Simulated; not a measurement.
## Electronic structure of CHFOSi in real space

Input

```
crystal:
  periodic: [false, false, false]
  atoms:
    - { symbol: O, position_ang: [0.58927, 1.42145, 0.34728] }
    - { symbol: C, position_ang: [-0.07017, 0.27013, 0.42258] }
    - { symbol: Si, position_ang: [0.08645, -1.20741, -0.45024] }
    - { symbol: F, position_ang: [1.0597, -1.47313, -1.70981] }
    - { symbol: H, position_ang: [0.10779, 2.09397, -0.16226] }
basis:
  gaussian: { orbitals: def2-SVP }
hamiltonian:
  xc: pbe
relax:
  f_tol: 0.015
  max_steps: 40
output:
  orbitals: {}
```

Launched as:

```sh
dft run input.yaml --threads 1 --pin off --max-ram 2048MiB --backend cpu --events-out ev --progress --plain --runs-dir out
```

The fields are those of the run's last geometry, not of the input's.

Computed with an electronic-structure code, RKS PBE/def2-SVP.

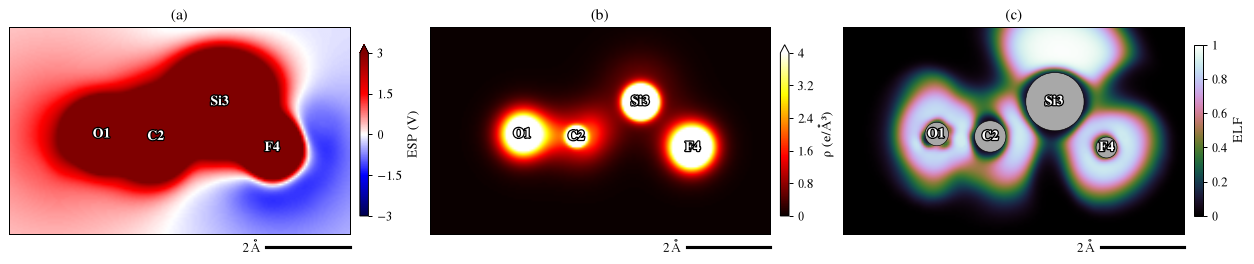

Figure 1. (a) electrostatic potential; (b) electron density; (c) electron localisation function on the plane of atoms C2, Si3 and F4. Grey discs cover the atomic cores in the ELF map.

Q: Interpret the plot.

A: The section cuts through O, C, Si and F sites. C–O (1.29 Å): ρ at the midpoint is about 2.7 e/Å³; the ELF peaks at about 0.90 between the atoms: a short, strongly polar bond. Si–F (1.66 Å): the density is about 0.93 e/Å³ at the midpoint; the ELF peaks at about 0.80 in the valence shell of F, 0.6 Å from its nucleus, and is about 0.45 at the midpoint. C–Si (1.76 Å): the density is about 0.89 e/Å³ at the midpoint; the ELF peaks at about 0.85 between the atoms, as expected for localised, covalent bonding. The ELF also peaks beside F4, O1 and Si3, away from the bonds: lone-pair regions. In this plane, outside the dense part of the molecule, the potential is most negative (−1.2 V) near F4.

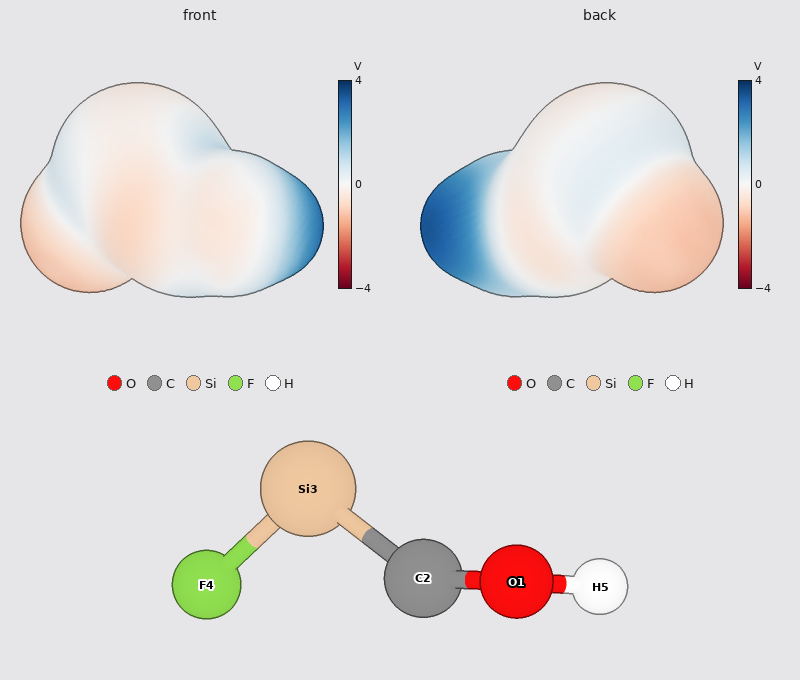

Figure 2. The molecular electrostatic potential painted on the density surface at 0.002 e/bohr³, seen from the front and from behind; the colour scale runs from red (negative) to blue (positive). The bare structure is drawn below in the same view.

Q: Describe the electrostatic potential map.

A: The most negative region (about −1.1 V) lies over F4, the most positive (about +3.3 V) over H5.

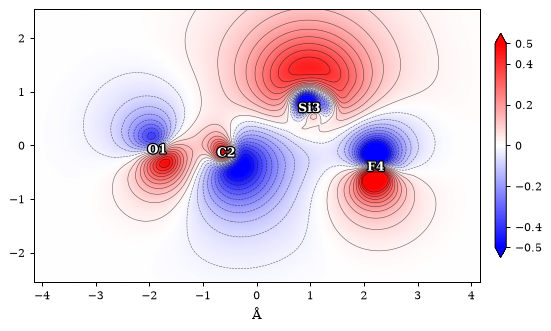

Figure 3. The HOMO−1 on the plane of atoms C2, Si3 and F4 (values in Å⁻³ᐟ²; the overall sign is arbitrary).

Q: What is the character of this orbital?

A: Its weight (Hirshfeld) is mainly on Si3 (about 60 %), C2 (about 20 %) and F4 (about 10 %). Its energy is −6.12 eV.

Cost: the PBE/def2-SVP relaxation behind this (5 atoms in its input) needed 72 s of wall time on one thread of Arm Neoverse N1, with a peak memory of 0.16 GiB. The host was shared with other jobs. The program was a development build.
